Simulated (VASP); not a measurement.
# Band edges against the vacuum: Ge(110), part 4 of 4

Where do the bulk band edges lie against the vacuum outside Ge(110)? The crystal is strained by -1 % in the plane, against this functional's own lattice.

VASP 6.6.1; PBE; plane waves and PAW (Ge).

So far. Step 5 (Band edges of the strained bulk): The run ends at a pressure of 0.72 GPa, with forces up to 0.013 eV/Å. Step 6 (Surface relaxation): The run ended after 21 ionic steps, 0.034 eV below its first step, once the forces on the free atoms met EDIFFG = -0.03.

## 7. Vacuum level and density of states

A static run writes the electrostatic potential without exchange and correlation (LVHAR), which is flat in the vacuum and gives the level to count from. The dipole correction cancels the field that unlike faces would set up across the vacuum.

Input file INCAR:

```
SYSTEM = Ge
PREC = Normal
ENCUT = 320
EDIFF = 1E-06
NELM = 120
ISMEAR = 0
SIGMA = 0.03
LREAL = Auto
ALGO = Fast
GGA = PE
NBANDS = 54
LORBIT = 11
LWAVE = .FALSE.
LCHARG = .TRUE.
KPAR = 2
IDIPOL = 3
LDIPOL = .TRUE.
DIPOL = 0.5 0.5 0.5
LVHAR = .TRUE.
LVACPOTAV = .TRUE.
NEDOS = 1500
```

Input file POSCAR:

```
Ge
1.0
    4.0524922713      0.0000000000      0.0000000000
    0.0000000000      5.7310895316      0.0000000000
    0.0000000000      0.0000000000     32.4582320272
Ge
18
Direct
    0.7500000000      0.3773582209      0.7550411422
    0.2500000000      0.6226417791      0.7550411422
    0.2500000000      0.8692288466      0.6915599530
    0.7500000000      0.1307711534      0.6915599530
    0.7500000000      0.3728455134      0.6271168644
    0.2500000000      0.6271544866      0.6271168644
    0.2500000000      0.8730740347      0.5633706274
    0.7500000000      0.1269259653      0.5633706274
    0.7500000000      0.3746776491      0.5000000000
    0.2500000000      0.6253223509      0.5000000000
    0.2500000000      0.8730740347      0.4366293726
    0.7500000000      0.1269259653      0.4366293726
    0.7500000000      0.3728455134      0.3728831356
    0.2500000000      0.6271544866      0.3728831356
    0.2500000000      0.8692288466      0.3084400470
    0.7500000000      0.1307711534      0.3084400470
    0.7500000000      0.3773582209      0.2449588578
    0.2500000000      0.6226417791      0.2449588578
```

Input file KPOINTS:

```
Automatic mesh
0
Gamma
6 4 1
0 0 0
```

Input file KPOINTS_OPT:

```
Line mode
14
Line-mode
Reciprocal
  0.00000000   0.00000000   0.00000000 GAMMA
  0.50000000   0.00000000   0.00000000 X

  0.50000000   0.00000000   0.00000000 X
  0.50000000   0.50000000   0.00000000 S

  0.50000000   0.50000000   0.00000000 S
  0.00000000   0.50000000   0.00000000 Y

  0.00000000   0.50000000   0.00000000 Y
  0.00000000   0.00000000   0.00000000 GAMMA

  0.00000000   0.00000000   0.00000000 GAMMA
  0.50000000   0.50000000   0.00000000 S
```

PAW data sets: Ge (PBE family, release 64).

Run with:

```console
$ mpirun -np 4 vasp_std
```

Log:

```text
[banner, memory and clock lines left out]
running    4 mpi-ranks, on    1 nodes
 distrk:  each k-point on    2 cores,    2 groups
 distr:  one band on    1 cores,    2 groups

 POSCAR found type information on POSCAR Ge
 POSCAR found :  1 types and      18 ions
 LDA part: xc-table for (Slater+PW92), standard interpolation
 POSCAR, INCAR and KPOINTS ok, starting setup
 FFT: planning ... GRIDC
 FFT: planning ... GRID_SOFT
 FFT: planning ... GRID
 WAVECAR not read
 entering main loop
       N       E                     dE             d eps       ncg     rms          rms(c)
DAV:   1     0.281020449903E+03    0.28102E+03   -0.18288E+04  1296   0.684E+02
DAV:   2    -0.455512298166E+02   -0.32657E+03   -0.31510E+03  1740   0.145E+02
DAV:   3    -0.768006474811E+02   -0.31249E+02   -0.30591E+02  1592   0.471E+01
DAV:   4    -0.778423437111E+02   -0.10417E+01   -0.10347E+01  1760   0.914E+00
DAV:   5    -0.778676992297E+02   -0.25356E-01   -0.25332E-01  1688   0.134E+00    0.801E+00
RMM:   6    -0.774020905104E+02    0.46561E+00   -0.27928E-01  1431   0.134E+00    0.484E+00
RMM:   7    -0.774793386920E+02   -0.77248E-01   -0.71312E-01  1661   0.206E+00    0.143E+00
RMM:   8    -0.771601794993E+02    0.31916E+00   -0.15223E-01  1589   0.945E-01    0.339E-01
RMM:   9    -0.771670509311E+02   -0.68714E-02   -0.30706E-02  1639   0.463E-01    0.172E-01
RMM:  10    -0.771668102897E+02    0.24064E-03   -0.50410E-03  1618   0.211E-01    0.595E-02
RMM:  11    -0.771670116113E+02   -0.20132E-03   -0.12510E-03  1711   0.101E-01    0.348E-02
RMM:  12    -0.771672241903E+02   -0.21258E-03   -0.85880E-04  1574   0.700E-02    0.179E-02
RMM:  13    -0.771674148665E+02   -0.19068E-03   -0.18391E-04  1697   0.296E-02    0.120E-02
RMM:  14    -0.771676354935E+02   -0.22063E-03   -0.10918E-04  1535   0.223E-02    0.563E-03
RMM:  15    -0.771677226984E+02   -0.87205E-04   -0.38024E-05  1522   0.121E-02    0.317E-03
RMM:  16    -0.771677611163E+02   -0.38418E-04   -0.15307E-05  1394   0.763E-03    0.201E-03
RMM:  17    -0.771678092304E+02   -0.48114E-04   -0.31119E-06  1223   0.352E-03    0.126E-03
RMM:  18    -0.771678464838E+02   -0.37253E-04   -0.49347E-06  1240   0.292E-03    0.826E-04
RMM:  19    -0.771678748404E+02   -0.28357E-04   -0.19701E-06  1109   0.208E-03    0.434E-04
RMM:  20    -0.771678837930E+02   -0.89525E-05   -0.65116E-07   782   0.114E-03    0.199E-04
RMM:  21    -0.771678868919E+02   -0.30990E-05   -0.25066E-07   628   0.869E-04    0.664E-05
RMM:  22    -0.771678879364E+02   -0.10445E-05   -0.10435E-07   550   0.769E-04    0.280E-05
RMM:  23    -0.771678880571E+02   -0.12070E-06   -0.21188E-08   429   0.682E-04
|                                                                             |
|           W    W    AA    RRRRR   N    N  II  N    N   GGGG   !!!           |
|           W    W   A  A   R    R  NN   N  II  NN   N  G    G  !!!           |
|           W    W  A    A  R    R  N N  N  II  N N  N  G       !!!           |
|           W WW W  AAAAAA  RRRRR   N  N N  II  N  N N  G  GGG   !            |
|           WW  WW  A    A  R   R   N   NN  II  N   NN  G    G                |
|           W    W  A    A  R    R  N    N  II  N    N   GGGG   !!!           |
|                                                                             |
|     Did not find any points to average over, which means that no vacuum     |
|     field-free region was found. Please increase the size of  your cell     |
|     in the dimension of the dipole correction to obtain accurate            |
|     workfunction values.                                                    |
|                                                                             |

   1 F= -.77167888E+02 E0= -.77163688E+02  d E =-.840009E-02
 Start KPOINTS_OPT (optional k-point list driver)
k-point batch [1-12\70]
       N       E                     dE             ncg
DAV:   1    -0.426796068313E+03   -0.70658E+04     1296
DAV:   2    -0.423452176527E+04   -0.38077E+04     1670
DAV:   3    -0.461395319229E+04   -0.37943E+03     1570
DAV:   4    -0.462641537021E+04   -0.12462E+02     1792
DAV:   5    -0.462666417214E+04   -0.24880E+00     1618
DAV:   6    -0.462667435008E+04   -0.10178E-01     1792
DAV:   7    -0.462667469646E+04   -0.34639E-03     1664
DAV:   8    -0.462667471512E+04   -0.18654E-04     1680
DAV:   9    -0.462667471594E+04   -0.81970E-06     1200
[...]
k-point batch [61-70\70]
       N       E                     dE             ncg
DAV:   1    -0.239590414977E+03   -0.12339E+05     1080
DAV:   2    -0.334982465671E+04   -0.31102E+04     1480
DAV:   3    -0.363478294725E+04   -0.28496E+03     1304
DAV:   4    -0.364305922682E+04   -0.82763E+01     1472
DAV:   5    -0.364323739403E+04   -0.17817E+00     1400
DAV:   6    -0.364324488638E+04   -0.74923E-02     1504
DAV:   7    -0.364324516529E+04   -0.27891E-03     1424
DAV:   8    -0.364324518048E+04   -0.15195E-04     1408
DAV:   9    -0.364324518113E+04   -0.64945E-06      992
```

Wall time 6.8 min (4 MPI ranks of AMD EPYC 7571, shared host); peak memory 1.2 GiB; 23 min of CPU time.

From OUTCAR (step 7):

```text
   NELECT =      72.0000    total number of electrons

 E-fermi :  -0.3336

 k-point     1 :       0.0000    0.0000    0.0000
  band No.  band energies     occupation
    ...
     29      -1.3840      2.00000
     30      -1.2485      2.00000
     31      -1.0121      2.00000
     32      -0.8954      2.00000
     33      -0.4784      2.00000
     34      -0.1643      0.00000
     35      -0.0889      0.00000
     36      -0.0617      0.00000
     37       0.1263      0.00000
     38       0.3742      0.00000
    ...

  Total        3.7296135      0.4375610      0.6305891      0.0000000      0.0000000      0.0000000
  in kB        7.9266587      0.9299614      1.3402098      0.0000000      0.0000000      0.0000000
  external PRESSURE =       3.3989433 kB  Pullay stress =       0.0000000 kB

 POSITION                                       TOTAL-FORCE (eV/Angst)
 -----------------------------------------------------------------------------------
      3.03937      2.16267     24.50730         0.000000      0.007458     -0.005684
      1.01312      3.56842     24.50730         0.000000     -0.007458     -0.005684
      1.01312      4.98163     22.44681         0.000000      0.023372      0.017746
      3.03937      0.74946     22.44681         0.000000     -0.023372      0.017746
      3.03937      2.13681     20.35510         0.000000     -0.017624      0.014614
      1.01312      3.59428     20.35510        -0.000000      0.017624      0.014614
      1.01312      5.00367     18.28601         0.000000      0.017814      0.001653
      3.03937      0.72742     18.28601         0.000000     -0.017814      0.001653
      3.03937      2.14731     16.22912        -0.000000     -0.020378      0.000000
      1.01312      3.58378     16.22912         0.000000      0.020378      0.000000
      1.01312      5.00367     14.17222         0.000000      0.017814     -0.001653
      3.03937      0.72742     14.17222         0.000000     -0.017814     -0.001653
      3.03937      2.13681     12.10313        -0.000000     -0.017624     -0.014614
      1.01312      3.59428     12.10313         0.000000      0.017624     -0.014614
      1.01312      4.98163     10.01142         0.000000      0.023372     -0.017746
      3.03937      0.74946     10.01142         0.000000     -0.023372     -0.017746
      3.03937      2.16267      7.95093         0.000000      0.007458      0.005684
      1.01312      3.56842      7.95093         0.000000     -0.007458      0.005684
 -----------------------------------------------------------------------------------
    total drift:                               -0.000000     -0.000000      0.000000

  FREE ENERGIE OF THE ION-ELECTRON SYSTEM (eV)
  ---------------------------------------------------
  free  energy   TOTEN  =       -77.1678880571 eV

  energy  without entropy=      -77.1594879691  energy(sigma->0) =      -77.16368801

 vacuum level on the upper side and lower side of the slab         4.438         4.438

[... 9 parts as in an earlier step ...]

[... 9 further parts left out ...]
```

This step gave:

| Property | Result |
| --- | --- |
| electronic cycles | 23 |
| free energy (TOTEN) | -77.1679 eV |
| energy at zero smearing | -77.1637 eV |
| Fermi energy | -0.3336 eV |
| vacuum levels | 4.438, 4.438 eV |
| work functions of the upper and lower face | 4.772, 4.772 eV |

The electronic bands at the labelled points (eV, zero at the Fermi level; # counts the bands kept):

| point | #28 | #29 | #30 | #31 | #32 | #33 | #34 | #35 |
| --- | --- | --- | --- | --- | --- | --- | --- | --- |
| Γ | -0.14 | 0.17 | 0.24 | 0.27 | 0.46 | 0.71 | 1.20 | 1.46 |
| X | -1.70 | -1.70 | -0.13 | -0.13 | -0.04 | -0.04 | 1.27 | 1.27 |
| S | -1.27 | -1.27 | -0.53 | -0.53 | -0.07 | -0.07 | 1.31 | 1.31 |
| Y | -0.92 | -0.90 | -0.23 | -0.23 | -0.06 | -0.05 | 0.75 | 1.03 |
| Γ | -0.14 | 0.17 | 0.24 | 0.27 | 0.46 | 0.71 | 1.20 | 1.46 |
| S | -1.27 | -1.27 | -0.53 | -0.53 | -0.07 | -0.07 | 1.31 | 1.31 |

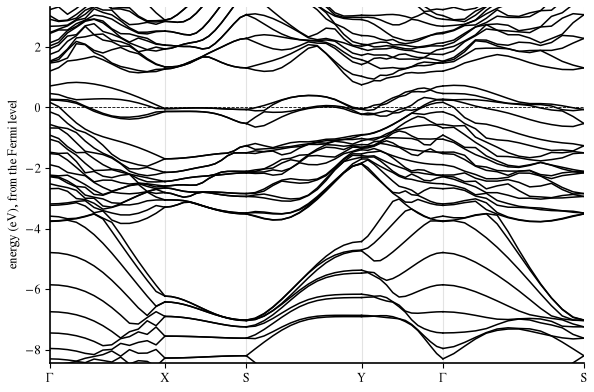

Electronic bands along the path.

The planar average of the electrostatic potential oscillates, so the rows of the table below give means over windows of 2.03 Å about each position, cut where the curve ends. Its maxima inside the range that stand out by 2 % of the span (Å: eV): 9.0: 0.515, 11.0: 0.503, 13.2: 0.268, 15.2: 0.264, 17.2: 0.264, 19.3: 0.268, 21.4: 0.503, 23.4: 0.515. Its minima: 8.2: -4.51, 10.3: -4.73, 12.4: -4.88, 14.4: -4.89, 16.5: -4.90, 18.0: -4.89, 20.1: -4.88, 22.2: -4.73, 24.2: -4.51.

Zero at the Fermi level. Planar average of the electrostatic potential against height; means over each step:

| height (Å) | planar average of the electrostatic potential (eV) |
| --- | --- |
| 1.01 | 4.77 |
| 3.04 | 4.77 |
| 5.08 | 4.72 |
| 7.11 | 0.171 |
| 9.14 | -2.79 |
| 11.17 | -2.88 |
| 13.20 | -3.03 |
| 15.23 | -3.09 |
| 17.26 | -3.09 |
| 19.29 | -3.03 |
| 21.32 | -2.88 |
| 23.35 | -2.79 |
| 25.38 | 0.266 |
| 27.41 | 4.72 |
| 29.44 | 4.77 |
| 31.47 | 4.77 |

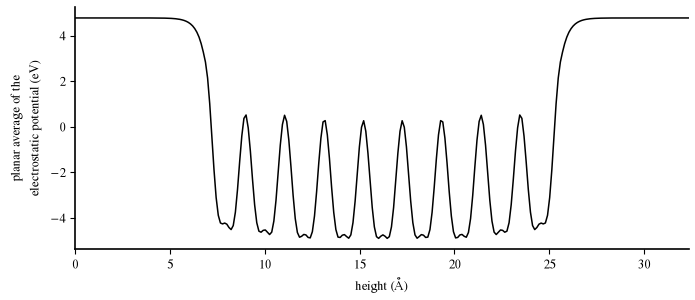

Planar average of the electrostatic potential, plotted against height.

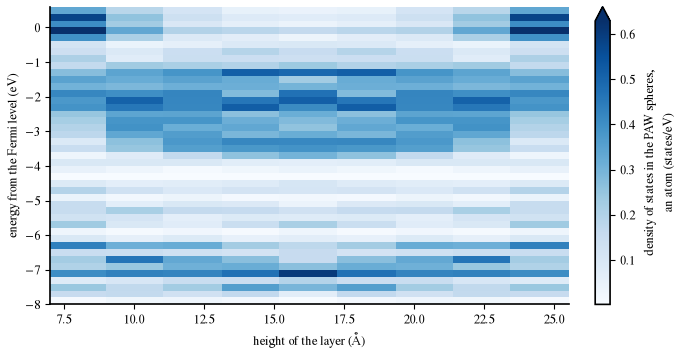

Density of states in the PAW spheres, an atom over height of the layer and energy from the Fermi level.

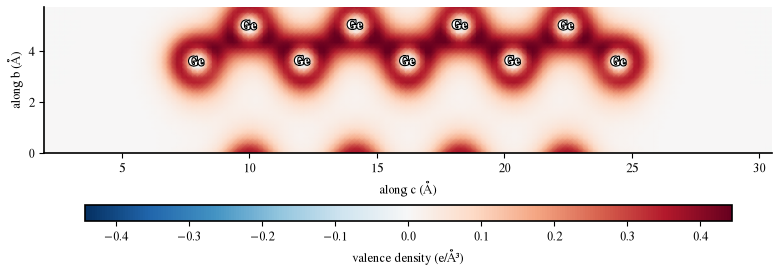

Valence density in the cb plane at fractional x = 0.250, with atoms of Ge within 0.2 Å of it. It is the smooth field of the valence electrons, not physical close to the nuclei. The far vacuum is left out of the map.

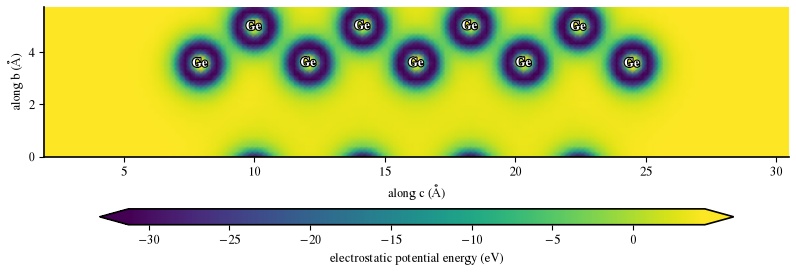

Electrostatic potential energy in the cb plane at fractional x = 0.250, with atoms of Ge within 0.2 Å of it. With pseudopotentials it is smooth inside the atoms' cores, unlike the true potential. The far vacuum is left out of the map.

The map of layer states is cut here 0.5 eV above the Fermi level, so it leaves out the states above that.

The vacuum level lies 4.77 eV above the Fermi level at the upper face; both faces agree, as the slab has next to no dipole.

The program found no field-free point at its default tolerance, but its printed level agrees with the flat part of the planar average.

On this mesh the fine structure of the density of states is sampling noise, and high empty states may be cut by the number of bands.

## 8. Lining up bulk and slab

This step: band edges against the vacuum, PBE; plane waves and PAW (VASP 6.6.1).

No new run; the numbers come from the runs before.

Numbers from this step:

```
ionisation energy       : 4.543 eV
offset spread           : 0.02790 eV
bulk gap                : 0 eV
slab gap                : 0 eV
buckling                : 0 Å
tilt                    : 0 degree
surface energy, relaxed : 1.262 J/m²
```

The averaged core potentials of the four middle atoms lie -3.452 eV from those of the bulk run. The Fermi level of the gapless bulk (3.347 eV), moved by that offset, is taken from the upper vacuum level (4.438 eV).

## 9. What came out

- ionisation energy: 4.54 eV
- buckling: 0 Å
- surface energy, relaxed: 1.26 J/m²

The bulk Fermi level lies 4.54 eV below the vacuum of Ge(110), strained by -1 % in the plane; the bulk gap is closed at this level, so no affinity is given. The symmetry kept forbids the top layer to buckle, so all numbers belong to a flat surface that may not be the lowest. It costs 1.26 J/m². The offsets of the four middle atoms spread by 0.03 eV; a shift common to all four would not show in it. The bulk edges are read on a mesh, so a band minimum between its points makes the gap too large and the affinity too small. One thickness was run. Semilocal band edges put the valence top too high and the gap too small. Spin-orbit coupling, left out here, would raise the valence top further.

[Lines on the potential files, build, host, timing and source positions are cut from VASP's logs without a mark.]

[Logs are printed without paths, hosts, clocks, repeated set-up lines and the standing remarks that a program may print on its own settings, such as how far it seeks lower states.]

[Hosts, paths, dates, database ids (printed as entryN), source tags and the programs' standing remarks are cut or masked in the printed files.]

[Runs that stopped without an error message from VASP are left out.]

[In band tables of VASP the shares of atoms and orbitals are scaled to a sum of 1 inside the atoms' spheres.]
